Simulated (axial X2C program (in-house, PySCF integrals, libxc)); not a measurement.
Relativistic diatomic calculation, with input and output: RbH⁻

System: RbH⁻, single determinant with Ω = 1/2.
Method: PBE0, two-component X2C with atomic mean-field Coulomb and Gaunt terms, Rb dyall-acv3z, H dyall-av3z (cores contracted) (axial X2C program (in-house, PySCF integrals, libxc)).

### Key numbers

- outcome: converged; a filled level lies above zero
- bond length rₑ: 2.497 Å
- ωₑ: 752.4 cm⁻¹
- energy at the minimum: −2980.21992 hartree
- depth below the fragments: 1.45 eV
- hardware: 1 thread of Intel Xeon (Granite Rapids), 64 GiB of memory available, shared host
- wall time: 2.2 s
- peak memory: 0.68 GiB

### Notes

The highest filled level (PBE0, up to 0.42 eV) lies above zero. That is common for anions, where the functional's self-interaction leaves the outer electrons unbound; only the finite basis holds them, so such levels depend on it. To bear in mind: 5 of the 10 points asked for were kept.

### Input file
```
{"zs": [37, 1], "q": -1, "bas": ["dyall-acv3z", "dyall-av3z"], "levels": ["PBE0", "HF", "M06"], "cc": true, "r0": 2.42, "thr": -2.0, "nmax": 90, "npts": 10, "nst": 2, "ntry": 6}
```

The line is the task of a batch: nuclear charges, charge, bases, the levels to run, a first guess of the distance and further settings. This report covers PBE0 with spin-orbit coupling. The log is that of the reference distance 2.498 Å, started from orbitals converged before.

The run was one of a batch that the task file lists, launched with:
```bash
python <driver script> task.json out
```

### Log
```
two-component X2C + atomic mean field  PBE0
basis functions 163  fitting functions 843  grid points 5069
iter        total energy     max residual
   1      -2980.219924901     6.27e-06
   2      -2980.219924902     6.00e-06
converged
one-electron -4150.93385605  Coulomb 1265.79329887  exact exchange -25.02090767  xc functional -76.68564151  nuclear repulsion 7.83809320  atomic mean-field constant -1.21091173
```

### The points of the curve

| R (Å) | E (hartree) | dipole (D; origin at the first atom, positive when the second is positive) | highest filled (eV) | lowest empty (eV) |
| --- | --- | --- | --- | --- |
| 2.348 | −2980.218940 | 5.24 | 0.42 | 1.01 |
| 2.423 | −2980.219701 | 4.46 | 0.41 | 1.03 |
| 2.498 | −2980.219925 | 3.71 | 0.40 | 1.04 |
| 2.585 | −2980.219650 | 2.85 | 0.39 | 1.05 |
| 2.673 | −2980.218930 | 2.02 | 0.38 | 1.06 |

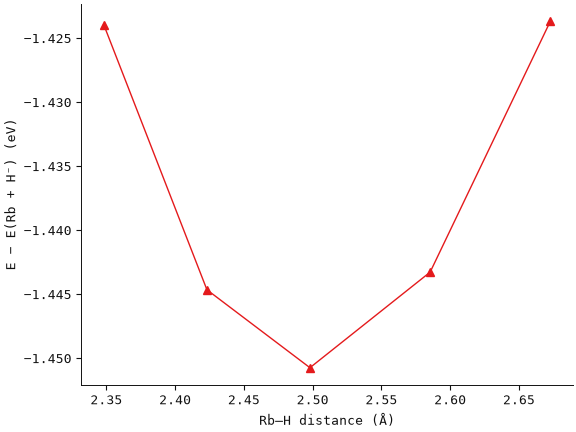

**Figure 1.** Energy at 5 bond lengths, for one set of occupations held fixed; the line joins the points. A polynomial of degree 3 through 5 points gives rₑ = 2.497 Å, ωₑ = 752.4 cm⁻¹ and Bₑ = 2.715 cm⁻¹. The minimum lies 1.45 eV below Rb + H⁻, each computed as one determinant at the same level.

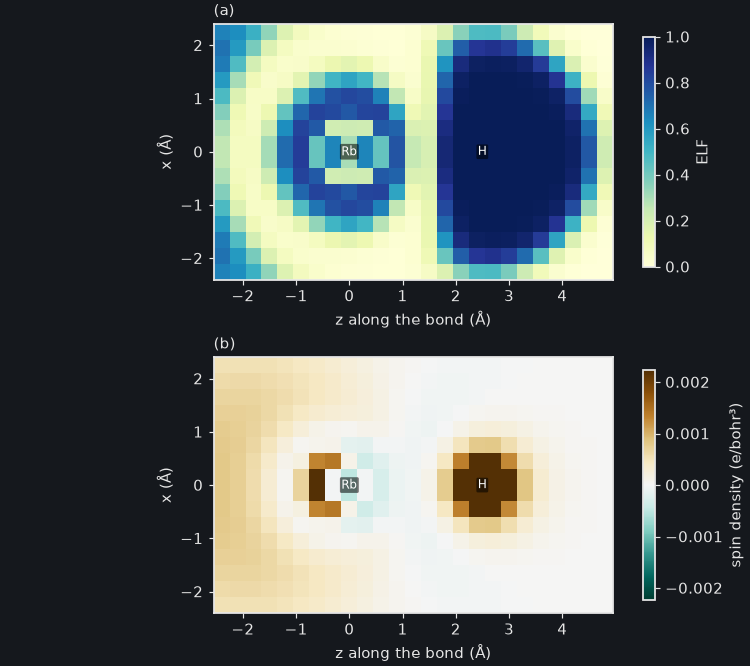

**Figure 2.** (a) electron localisation function; (b) spin density, in a plane that holds the axis, at 2.50 Å, on points 0.3 Å apart (one half computed, the other mirrored); the structure near the nuclei is finer than these points.

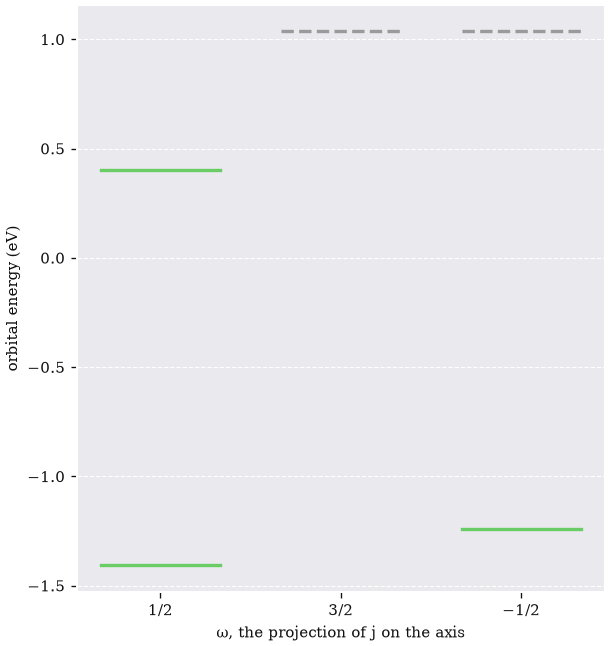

**Figure 3.** Orbital energies near the frontier at 2.50 Å, filled (solid) and empty (dashed). The highest filled spinor (1/2; 55 % Rb s, 40 % Rb p) lies at 0.40 eV, the lowest empty one (−1/2; 100 % Rb p) at 1.04 eV. A filled level above zero is held only by the finite basis .
